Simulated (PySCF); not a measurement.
NMR shielding calculation, with input and output: C₆H₁₁P

- system: C₆H₁₁P
- method: GIAO PBE0/pcSseg-0 NMR shielding, non-relativistic, IEF-PCM acetonitrile (PySCF 2.14.0)

The geometry comes from this level: GFN2-xTB. It belongs to a series of runs on one base structure; here: solvent acetonitrile; PBE0/pcSseg-0; damp 0.2. Figures and captions count atoms from 1; the log counts them from 0 in places.

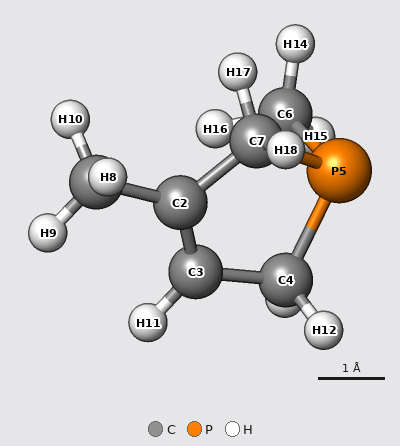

**Figure 1.** The structure as given in the input (ball-and-stick view, seen at a tilt; atoms are numbered from 1 in the order of the input).

Input:
```
{"job": {"kind": "nmr", "xc": "PBE0", "basis": "pcSseg-0", "solvent": "acetonitrile", "pop": false, "scf": {"damp": 0.2}}, "charge": 0, "multiplicity": 1}
C      2.320050    -0.493507    -0.319671
C      0.986739     0.144408    -0.110347
C      0.298920     0.832370    -1.008904
C     -1.010715     1.408486    -0.569442
P     -1.431080     0.568482     1.047577
C     -2.064908    -1.017802     0.326619
C      0.349267     0.039056     1.247764
H      3.043918    -0.096229     0.391674
H      2.682478    -0.311083    -1.328122
H      2.254850    -1.569701    -0.158213
H      0.642103     1.014687    -2.016058
H     -0.921349     2.488120    -0.408362
H     -1.809005     1.252117    -1.299374
H     -2.143873    -1.761398     1.117796
H     -3.058656    -0.846263    -0.083225
H     -1.403000    -1.383456    -0.456974
H      0.404025    -0.970772     1.661928
H      0.851476     0.708801     1.953675
```

The first line tells a small driver script what to run in PySCF; the rest is the geometry in Å.

Launched with:
```bash
OMP_NUM_THREADS=1 python <driver script> task.json out
```

Output:
```
damping 0.20 in the first 6 cycles
final grid: 138272 points
cycle   1  E = -575.2485887263  dE =  6.926e-01  |g| = 3.087e-01  |ddm| = 4.365e+00
cycle   2  E = -575.2641467652  dE = -1.556e-02  |g| = 1.946e-01  |ddm| = 5.832e-01
cycle   3  E = -575.2694399292  dE = -5.293e-03  |g| = 1.375e-01  |ddm| = 4.326e-01
cycle   4  E = -575.2717726088  dE = -2.333e-03  |g| = 9.890e-02  |ddm| = 2.691e-01
cycle   5  E = -575.2728498456  dE = -1.077e-03  |g| = 7.568e-02  |ddm| = 1.981e-01
cycle   6  E = -575.2719593571  dE =  8.905e-04  |g| = 9.565e-02  |ddm| = 1.881e-01
cycle   7  E = -575.2700059440  dE =  1.953e-03  |g| = 1.299e-01  |ddm| = 2.457e-01
cycle   8  E = -575.2742663726  dE = -4.260e-03  |g| = 1.422e-02  |ddm| = 1.469e-01
cycle   9  E = -575.2743191724  dE = -5.280e-05  |g| = 4.863e-04  |ddm| = 1.797e-02
cycle  10  E = -575.2743192255  dE = -5.309e-08  |g| = 1.755e-04  |ddm| = 8.084e-04
cycle  11  E = -575.2743192332  dE = -7.793e-09  |g| = 8.856e-06  |ddm| = 2.052e-04
cycle  12  E = -575.2743192333  dE = -1.751e-11  |g| = 4.324e-06  |ddm| = 2.942e-05
converged SCF energy = -575.2743192333

GIAO shielding tensors (ppm)
atom      isotropic    diamagn.    paramagn.     s11        s22        s33       span
  0 C      172.815     240.970     -68.155    155.868    165.000    197.577     41.708
  1 C       47.873     262.069    -214.196    -63.636     61.313    145.941    209.577
  2 C       60.986     254.541    -193.555    -39.010     84.928    137.041    176.052
  3 C      157.870     254.212     -96.342    131.475    160.639    181.496     50.021
  4 P      399.363     957.333    -557.970    312.343    403.843    481.903    169.560
  5 C      182.422     255.316     -72.893    161.191    185.665    200.411     39.220
  6 C      153.801     250.020     -96.219    124.538    154.011    182.854     58.316
  7 H       31.319      27.658       3.661     26.683     29.320     37.955     11.272
  8 H       30.904      27.720       3.184     25.802     29.682     37.227     11.425
  9 H       31.248      27.173       4.075     26.655     29.830     37.259     10.604
 10 H       27.804      30.639      -2.835     24.900     27.891     30.621      5.722
 11 H       30.577      32.355      -1.777     25.228     28.087     38.417     13.189
 12 H       31.131      32.398      -1.267     26.406     28.998     37.989     11.582
 13 H       32.487      31.166       1.321     27.673     29.191     40.597     12.924
 14 H       32.475      31.722       0.753     27.575     29.034     40.817     13.242
 15 H       32.157      29.329       2.828     26.753     32.755     36.963     10.210
 16 H       31.291      31.691      -0.400     26.544     30.476     36.853     10.309
 17 H       30.614      32.076      -1.462     25.229     29.010     37.604     12.376
```

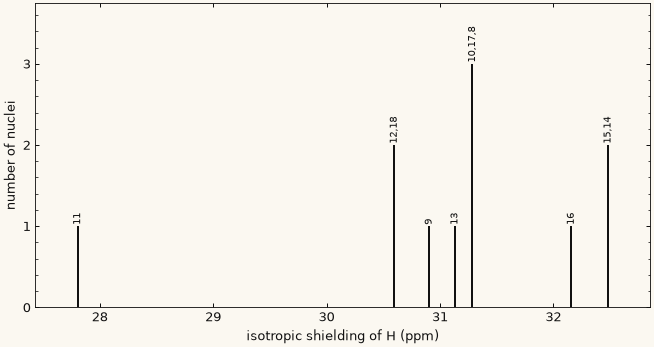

**Figure 2.** Isotropic shieldings of the hydrogen nuclei in this fixed geometry, labelled by atom number; shielding grows to the right, so chemical shift grows to the left. The least shielded is H11 (27.8 ppm), the most shielded H14 (32.5 ppm).

Results in brief:

| quantity | value |
| --- | --- |
| outcome | converged |
| total energy | −575.274319 hartree |
| HOMO | −6.76 eV |
| LUMO | 0.69 eV |
| dipole moment | 2.15 D |
| isotropic shielding, C | 47.9 to 182.4 ppm |
| isotropic shielding, P | 399.4 ppm |
| isotropic shielding, H | 27.8 to 32.5 ppm |
| hardware | 1 CPU thread, shared host |
| wall time | 10 s |
| peak memory | 0.8 GiB |

Remarks:

Settings chosen away from the usual ones: solvent acetonitrile; PBE0/pcSseg-0; damp 0.2.

Hardware: one thread of Arm Neoverse V1. The machine was shared with other jobs.
